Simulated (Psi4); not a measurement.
**Single-point calculation of CH3NSn (charge −1)**

The run: single-point calculation of CH3NSn (Sn(CN)H3), charge −1, multiplicity 2. Method and program: DSD-PBEP86/def2-SVPD, UKS, core potentials def2 (Psi4 1.11).

The geometry is that of the parent species in another charge or spin state. The geometry comes from this level: GFN2-xTB.

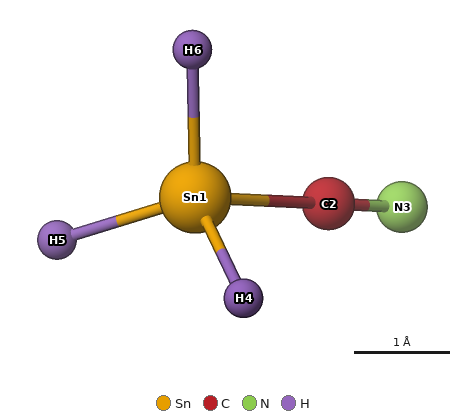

Figure 1. The structure as given in the input (ball-and-stick view, seen at a tilt; atoms are numbered from 1 in the order of the input). Sticks mark near contacts. Bond lengths as drawn: C–N 1.14 Å, C–Sn 2.09 Å and H–Sn 1.65 Å.

### Input (calc.py)
```python
import psi4

psi4.set_memory(1600000000)
psi4.set_num_threads(1)
psi4.set_output_file('run.log', False)

molecule = psi4.geometry("""
-1 2
Sn    -0.01976654    -0.01148953    -1.21481044
C      0.03966535     0.02987657     2.72545750
N      0.08139050     0.04550461     4.88373261
H      2.95303722    -0.00941084    -2.17528264
H     -1.53621506     2.55929389    -2.14045499
H     -1.51813038    -2.61375579    -2.07864205
units au
symmetry c1
no_reorient
no_com
""")

psi4.set_options({
    'basis': 'def2-SVPD',
    'reference': 'uks',
    'puream': True,
    'e_convergence': 1e-09,
    'd_convergence': 1e-08,
    'scf_type': 'pk',
    'dft_radial_points': 99,
    'dft_spherical_points': 590,
    'num_frozen_docc': 6,
    'maxiter': 200,
})

energy_value = psi4.energy("dsd-pbep86", molecule=molecule)
print(f'total energy {energy_value:.8f} hartree = {energy_value * 27.211386:.5f} eV')
```

Run as:
```bash
python calc.py
```

### What the program printed
```
:18:53:38,17 INFO     [psi4.driver.driver:534] Return energy(): -308.1601823757463

    h
    h
    h

    -----------------------------------------------------------------------

    Memory:     1.5 GiB
    Threads:    1
                ecpint, einsums, f̶o̶r̶t̶e̶, gauxc, gcp, g̶d̶m̶a̶, geometric, g̶p̶u̶_̶d̶f̶c̶c̶,
                i̶n̶t̶e̶g̶r̶a̶t̶o̶r̶x̶x̶, i̶p̶i̶, libefp, m̶d̶i̶, m̶p̶2̶d̶, m̶r̶c̶c̶, ooo,
                o̶p̶e̶n̶f̶e̶r̶m̶i̶o̶n̶p̶s̶i̶4̶, pcmsolver, p̶s̶i̶4̶f̶o̶c̶k̶c̶i̶, p̶s̶i̶x̶a̶s̶,
                p̶y̶e̶i̶n̶s̶u̶m̶s̶, r̶e̶s̶p̶, s̶i̶m̶i̶n̶t̶, s̶n̶s̶m̶p̶2̶,
                v̶2̶r̶d̶m̶_̶c̶a̶s̶s̶c̶f̶

   => Loading Basis Set <=

    Name: DEF2-SVPD
    Role: ORBITAL
    Keyword: BASIS

    !!!  WARNING: ECP capability is in beta. Please check occupations closely.  !!!

         ---------------------------------------------------------
                                   SCF
                              UKS Reference
                        1 Threads,   1525 MiB Core
         ---------------------------------------------------------

  ==> Geometry <==

    Molecular point group: c1
    Full point group: C1

    Geometry (in Bohr), charge = -1, multiplicity = 2:

       Center              X                  Y                   Z               Mass
    ------------   -----------------  -----------------  -----------------  -----------------
         SN          -0.019766540000    -0.011489530000    -1.214810440000   119.902201630000
         C            0.039665350000     0.029876570000     2.725457500000    12.000000000000
         N            0.081390500000     0.045504610000     4.883732610000    14.003074004430
         H            2.953037220000    -0.009410840000    -2.175282640000     1.007825032230
         H           -1.536215060000     2.559293890000    -2.140454990000     1.007825032230
         H           -1.518130380000    -2.613755790000    -2.078642050000     1.007825032230

  Running in c1 symmetry.

  Rotational constants: A =      2.23154  B =      0.09594  C =      0.09593 [cm^-1]
  Rotational constants: A =  66899.84960  B =   2876.06305  C =   2875.98283 [MHz]
  Nuclear repulsion =  105.810920425261969

  Charge       = -1
  Multiplicity = 2
  Electrons    = 39
  Nalpha       = 20
  Nbeta        = 19

  ==> Algorithm <==

  SCF Algorithm Type is PK.
  DIIS enabled.
  MOM disabled.
  Fractional occupation disabled.
  Guess Type is SAD.
  Energy threshold   = 1.00e-09
  Density threshold  = 1.00e-08
  Integral threshold = 1.00e-12

  ==> Primary Basis <==

  Basis Set: DEF2-SVPD
    Blend: DEF2-SVPD
    Number of shells: 40
    Number of basis functions: 96
    Number of Cartesian functions: 103
    Spherical Harmonics?: true
    Max angular momentum: 2

  Core potential: DEF2-SVPD
    Number of shells: 4
    Number of ECP primitives: 18
    Number of ECP core electrons: 28
    Max angular momentum: 3

  ==> DFT Potential <==

   => LibXC <=

    Version 7.1.2

   => Composite Functional: DSD-PBEP86 <=

    DSD-PBEP86 SCS Double Hybrid XC Functional (not dispersion corrected)

    Deriv               =              1
    GGA                 =           TRUE
    Meta                =          FALSE

    Exchange Hybrid     =           TRUE
    MP2 Hybrid          =           TRUE

   => Exchange Functionals <=

    0.2800     XC_GGA_X_PBE

   => Exact (HF) Exchange <=

    0.7200               HF

   => Correlation Functionals <=

    0.4400     XC_GGA_C_P86

   => MP2 Correlation <=

    MP2 SCS Hybrid      =           TRUE
    MP2 OS Alpha        =       0.510000
    MP2 SS Alpha        =       0.360000

   => LibXC Density Thresholds  <==

    XC_GGA_C_P86:  1.00E-15
    XC_GGA_X_PBE:  1.00E-15

   => Molecular Quadrature <=

    Radial Scheme          =       TREUTLER
    Pruning Scheme         =           NONE
    Nuclear Scheme         =       TREUTLER

    Blocking Scheme        =         OCTREE
    BS radius alpha        =              1
    Pruning alpha          =              1
    Radial Points          =             99
    Spherical Points       =            590
    Total Points           =         336909
    Total Blocks           =           2514
    Max Points             =            256
    Max Functions          =             96
    Weights Tolerance      =       1.00E-15

  ==> Integral Setup <==

  Using in-core PK algorithm.
   Calculation information:
      Number of atoms:                   6
      Number of AO shells:              40
      Number of primitives:             71
      Number of atomic orbitals:       103
      Number of basis functions:        96

      Integral cutoff                 1.00e-12
      Number of threads:                 1

  Performing in-core PK
  Using 21682992 doubles for integral storage.
  We computed 328055 shell quartets total.
  Whereas there are 336610 unique shell quartets.

  ==> DiskJK: Disk-Based J/K Matrices <==

    J tasked:                  Yes
    K tasked:                  Yes
    wK tasked:                  No
    Memory [MiB]:              648
    Schwarz Cutoff:          1E-12

  Cached 50.0% of DFT collocation blocks in 0.406 [GiB].

  Minimum eigenvalue in the overlap matrix is 3.3204663494E-04.
  Reciprocal condition number of the overlap matrix is 5.0188865684E-05.
    Using symmetric orthogonalization.

  ==> Pre-Iterations <==

  SCF Guess: Superposition of Atomic Densities via on-the-fly atomic UHF (no occupation information).

   -------------------------
    Irrep   Nso     Nmo
   -------------------------
     A         96      96
   -------------------------
    Total      96      96
   -------------------------

  ==> Iterations <==

                        Total Energy        Delta E     RMS |[F,P]|

   @UKS iter SAD:  -306.17463081241561   -3.06175e+02   0.00000e+00
   @UKS iter   1:  -307.69774510083062   -1.52311e+00   5.55908e-03 ADIIS/DIIS
   @UKS iter   2:  -307.76676898047748   -6.90239e-02   5.08085e-03 ADIIS/DIIS
   @UKS iter   3:  -307.92229282206375   -1.55524e-01   8.60257e-04 ADIIS/DIIS
   @UKS iter   4:  -307.93000966088277   -7.71684e-03   2.34491e-04 ADIIS/DIIS
   @UKS iter   5:  -307.93076889732180   -7.59236e-04   1.43471e-04 ADIIS/DIIS
   @UKS iter   6:  -307.93095122924126   -1.82332e-04   7.61734e-05 DIIS
   @UKS iter   7:  -307.93102084364142   -6.96144e-05   3.10883e-05 DIIS
   @UKS iter   8:  -307.93105721091013   -3.63673e-05   1.94854e-05 DIIS
   @UKS iter   9:  -307.93107680199870   -1.95911e-05   1.29809e-05 DIIS
   @UKS iter  10:  -307.93108936082251   -1.25588e-05   6.74962e-06 DIIS
   @UKS iter  11:  -307.93109310163635   -3.74081e-06   3.03836e-06 DIIS
   @UKS iter  12:  -307.93109353865771   -4.37021e-07   1.69651e-06 DIIS
   @UKS iter  13:  -307.93109371350744   -1.74850e-07   6.67636e-07 DIIS
   @UKS iter  14:  -307.93109373601419   -2.25068e-08   2.81897e-07 DIIS
   @UKS iter  15:  -307.93109373902917   -3.01497e-09   1.30308e-07 DIIS
   @UKS iter  16:  -307.93109373980849   -7.79323e-10   6.09195e-08 DIIS
   @UKS iter  17:  -307.93109374014927   -3.40776e-10   3.42058e-08 DIIS
   @UKS iter  18:  -307.93109374033651   -1.87242e-10   2.43617e-08 DIIS
   @UKS iter  19:  -307.93109374044883   -1.12323e-10   1.90744e-08 DIIS
   @UKS iter  20:  -307.93109374053478   -8.59472e-11   9.60904e-09 DIIS
  Energy and wave function converged.

  ==> Post-Iterations <==

   Electrons on quadrature grid:
      Nalpha   =   19.9999971188 ; deviation = -2.881e-06
      Nbeta    =   19.0000000031 ; deviation = 3.057e-09
      Ntotal   =   38.9999971218 ; deviation = -2.878e-06

   @Spin Contamination Metric:   8.063700721E-04
   @S^2 Expected:                7.500000000E-01
   @S^2 Observed:                7.508063701E-01
   @S   Expected:                5.000000000E-01
   @S   Observed:                5.000000000E-01

    Orbital Energies [Eh]
    ---------------------

    Alpha Occupied:

       1A    -15.008438     2A    -10.757458     3A     -5.476241
       4A     -3.720500     5A     -3.716553     6A     -3.716549
       7A     -1.104328     8A     -1.098502     9A     -1.098496
      10A     -1.092305    11A     -1.092297    12A     -0.977388
      13A     -0.558164    14A     -0.408928    15A     -0.339224
      16A     -0.325455    17A     -0.325415    18A     -0.280025
      19A     -0.279939    20A      0.052017

    Alpha Virtual:

      21A      0.174943    22A      0.189013    23A      0.189068
      24A      0.223095    25A      0.223179    26A      0.253919
      27A      0.264548    28A      0.264560    29A      0.270226
      30A      0.289608    31A      0.289624    32A      0.330292
      33A      0.373411    34A      0.373546    35A      0.390041
      36A      0.425161    37A      0.432251    38A      0.432506
      39A      0.437547    40A      0.474018    41A      0.474645
      42A      0.493330    43A      0.517072    44A      0.517285
      45A      0.570738    46A      0.571114    47A      0.573097
      48A      0.622072    49A      0.641715    50A      0.642006
      51A      0.642237    52A      0.760176    53A      0.761143
      54A      0.790557    55A      0.790741    56A      0.848358
      57A      0.851860    58A      0.852001    59A      0.898301
      60A      0.915036    61A      0.915109    62A      1.012281
      63A      1.012317    64A      1.109199    65A      1.210700
      66A      1.221335    67A      1.221465    68A      1.230441
      69A      1.391634    70A      1.467064    71A      1.542165
      72A      1.542645    73A      1.821926    74A      1.892561
      75A      1.976618    76A      1.976711    77A      2.036154
      78A      2.073942    79A      2.074242    80A      2.092193
      81A      2.092288    82A      2.127483    83A      2.127612
      84A      2.130956    85A      2.327052    86A      2.327545
      87A      2.789921    88A      2.790136    89A      2.988950
      90A      3.265187    91A      3.265234    92A      3.880645
      93A     16.239055    94A     16.240370    95A     16.708966
      96A     52.905000

    Beta Occupied:

       1A    -15.008704     2A    -10.756495     3A     -5.474422
       4A     -3.719776     5A     -3.715474     6A     -3.715469
       7A     -1.103094     8A     -1.097323     9A     -1.097315
      10A     -1.090999    11A     -1.090990    12A     -0.976866
      13A     -0.552076    14A     -0.406955    15A     -0.337334
      16A     -0.324766    17A     -0.324726    18A     -0.279070
      19A     -0.278986

    Beta Virtual:

      20A      0.155794    21A      0.193059    22A      0.193102
      23A      0.193767    24A      0.230554    25A      0.230655
      26A      0.257739    27A      0.281369    28A      0.281385
      29A      0.284504    30A      0.293879    31A      0.293905
      32A      0.339281    33A      0.377688    34A      0.377807
      35A      0.391459    36A      0.426933    37A      0.435979
      38A      0.436228    39A      0.441995    40A      0.476464
      41A      0.477097    42A      0.499183    43A      0.521182
      44A      0.521387    45A      0.572010    46A      0.572364
      47A      0.577598    48A      0.627640    49A      0.642787
      50A      0.644590    51A      0.644893    52A      0.761843
      53A      0.762816    54A      0.793499    55A      0.793677
      56A      0.849809    57A      0.855069    58A      0.855206
      59A      0.901215    60A      0.916791    61A      0.916864
      62A      1.014455    63A      1.014494    64A      1.111046
      65A      1.210305    66A      1.221952    67A      1.222085
      68A      1.231950    69A      1.391777    70A      1.467618
      71A      1.541252    72A      1.541734    73A      1.822060
      74A      1.892245    75A      1.976535    76A      1.976628
      77A      2.036093    78A      2.073820    79A      2.074132
      80A      2.094228    81A      2.094318    82A      2.128373
      83A      2.128486    84A      2.132523    85A      2.328219
      86A      2.328722    87A      2.788637    88A      2.788853
      89A      2.990152    90A      3.265127    91A      3.265175
      92A      3.880654    93A     16.240707    94A     16.242018
      95A     16.710171    96A     52.905949

    Final Occupation by Irrep:
              A
    DOCC [    19 ]
    SOCC [     1 ]
    NA   [    20 ]
    NB   [    19 ]

  @UKS Final Energy:  -307.93109374053478

   => Energetics <=

    Nuclear Repulsion Energy =            105.8109204252619691
    One-Electron Energy =                -718.3956981289397845
    Two-Electron Energy =                 313.7352259266086207
    DFT Exchange-Correlation Energy =      -9.0815419634656234
    Empirical Dispersion Energy =           0.0000000000000000
    VV10 Nonlocal Energy =                  0.0000000000000000
    Total Energy =                       -307.9310937405347772

  UHF NO Occupations:
  HONO-2 :   18  A 1.9999110
  HONO-1 :   19  A 1.9998869
  HONO-0 :   20  A 1.0000000
  LUNO+0 :   21  A 0.0001131
  LUNO+1 :   22  A 0.0000890
  LUNO+2 :   23  A 0.0000877
  LUNO+3 :   24  A 0.0000476

Computation Completed

Properties will be evaluated at   0.000000,   0.000000,   0.000000 [a0]

Properties computed using the SCF density matrix

 Multipole Moments:

 ------------------------------------------------------------------------------------
     Multipole            Electronic (a.u.)      Nuclear  (a.u.)        Total (a.u.)
 ------------------------------------------------------------------------------------

 L = 1.  Multiply by 2.5417464519 to convert [e a0] to [Debye]
 Dipole X            :         -0.2559404            0.2715535            0.0156131
 Dipole Y            :         -0.1669234            0.1811493            0.0142259
 Dipole Z            :        -16.2556155           17.4186639            1.1630484
 Magnitude           :                                                    1.1632402

 ------------------------------------------------------------------------------------

	total time  =         29 seconds =       0.48 minutes

   => Loading Basis Set <=

    Name: (DEF2-SVPD AUX)
    Role: RIFIT
    Keyword: DF_BASIS_MP2

	 --------------------------------------------------------
	                          DF-MP2
	      2nd-Order Density-Fitted Moller-Plesset Theory
	              UMP2 Wavefunction,   1 Threads

	 --------------------------------------------------------

	 --------------------------------------------------------
	                 NBF =    96, NAUX =   327
	 --------------------------------------------------------
	   CLASS    FOCC     OCC    AOCC    AVIR     VIR    FVIR
	   ALPHA       6      20      14      76      76       0
	    BETA       6      19      13      77      77       0
	 --------------------------------------------------------

	-----------------------------------------------------------
	 ==================> DF-MP2 Energies <====================
	-----------------------------------------------------------
	 Reference Energy          =    -307.9310937405347772 [Eh]
	 Singles Energy            =      -0.0000000000000000 [Eh]
	 Same-Spin Energy          =      -0.1237957833438446 [Eh]
	 Opposite-Spin Energy      =      -0.3618081435445136 [Eh]
	 Correlation Energy        =      -0.4856039268883582 [Eh]
	 Total Energy              =    -308.4166976674231364 [Eh]
	-----------------------------------------------------------
	 ================> DF-SCS-MP2 Energies <==================
	-----------------------------------------------------------
	 SCS Same-Spin Scale       =       0.3600000000000000 [-]
	 SCS Opposite-Spin Scale   =       0.5100000000000000 [-]
	 SCS Same-Spin Energy      =      -0.0445664820037840 [Eh]
	 SCS Opposite-Spin Energy  =      -0.1845221532077020 [Eh]
	 SCS Correlation Energy    =      -0.4754350333680312 [Eh]
	 SCS Total Energy          =    -308.4065287739028349 [Eh]
	-----------------------------------------------------------

    DSD-PBEP86 Energy Summary
    -------------------------
    DFT Reference Energy                  =  -307.9310937405347772
    Scaled MP2 Correlation                =    -0.2290886352114860
    @Final double-hybrid DFT total energy =  -308.1601823757462739

	total time  =          1 seconds =       0.02 minutes
```

### Standard output
```
total energy -308.16018238 hartree = -8385.46567 eV
```

### Summary

- outcome: converged
- total energy: −308.160182 hartree
- SCF energy: −307.931094 hartree
- basis functions: 96
- ⟨S²⟩: 0.751
- hardware: 1 thread of Intel Xeon (Sapphire Rapids), 64 GiB of memory available, shared host
- wall time: 31 s
- peak memory: 0.8 GiB

### Remarks

The record of the run, not the program, notes: unbound anion.
